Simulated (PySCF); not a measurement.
## Electronic structure of C4H9OSi (SMILES [SiH3][C]1CCOC1) (doublet) in real space

```xyz
15

Si    2.2364    0.0183    0.1003
C     0.3957   -0.0775    0.0389
C    -0.5905    0.9236    0.5321
C    -1.9114    0.4050   -0.0537
O    -1.7446   -0.9898   -0.2080
C    -0.3825   -1.2219   -0.5055
H     2.6016    1.4036    0.3987
H     2.7929   -0.3982   -1.1925
H     2.7962   -0.8657    1.1347
H    -0.6255    0.9219    1.6281
H    -0.3601    1.9420    0.2162
H    -2.7756    0.5651    0.5918
H    -2.1015    0.8715   -1.0328
H    -0.2364   -1.3023   -1.5994
H    -0.0991   -2.1876   -0.0707
```

Geometry: GFN2-xTB.

All numbers below come from PySCF, UKS B3LYP, pcH-1 on C H O Si, non-relativistic, mean-field spin-orbit, GIAO.

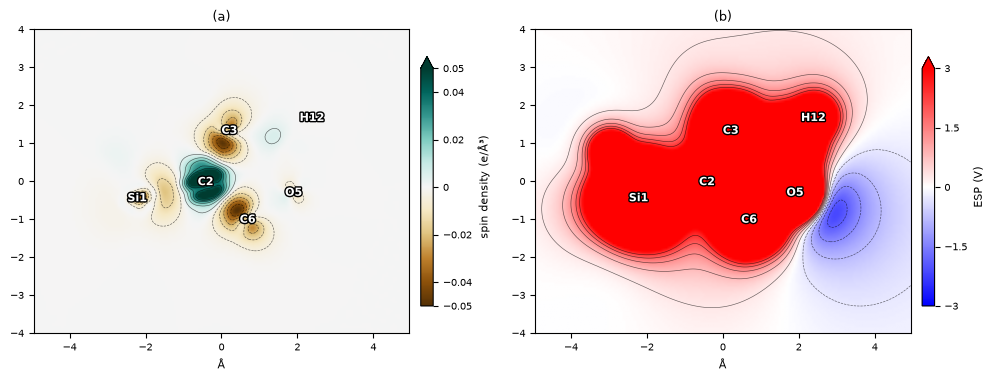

Figure 1. (a) spin density; (b) electrostatic potential on the plane of atoms Si1, C2 and C6.

**Read the bonding off the picture.**

The section cuts through Si, C, O and H sites.
The unpaired spin (1 electron) lies mostly on C2 (about 0.6) and Si1 (about 0.1), in electrons by Hirshfeld's partition.
In this plane, outside the dense part of the molecule, the potential is most negative (−2.2 V) near O5.

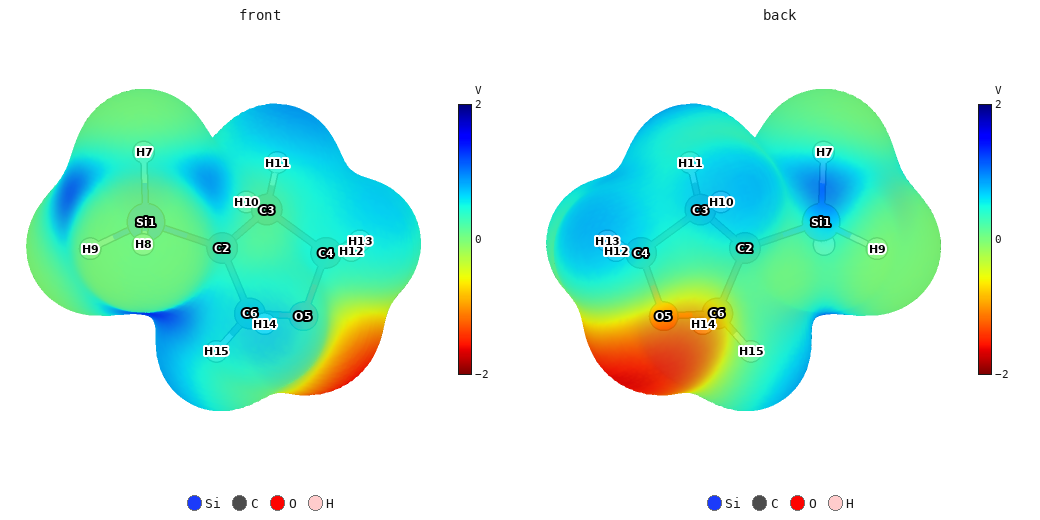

Figure 2. The molecular electrostatic potential painted on the density surface at 0.002 e/bohr³, seen from the front and from behind; the colour scale runs from red (negative) to blue (positive).

**Where is the surface potential most negative and most positive?**

The most negative region (about −1.6 V, or −37 kcal/mol for a unit charge) lies over O5, the most positive (about +1.2 V, or +28 kcal/mol for a unit charge) over Si1. O5 is a likely acceptor of a hydrogen bond.

The PySCF run behind this (15 atoms in its input) took 51 s (wall time) on one thread of Arm Neoverse V2, with a peak memory of 0.98 GiB. The host was shared with other jobs.
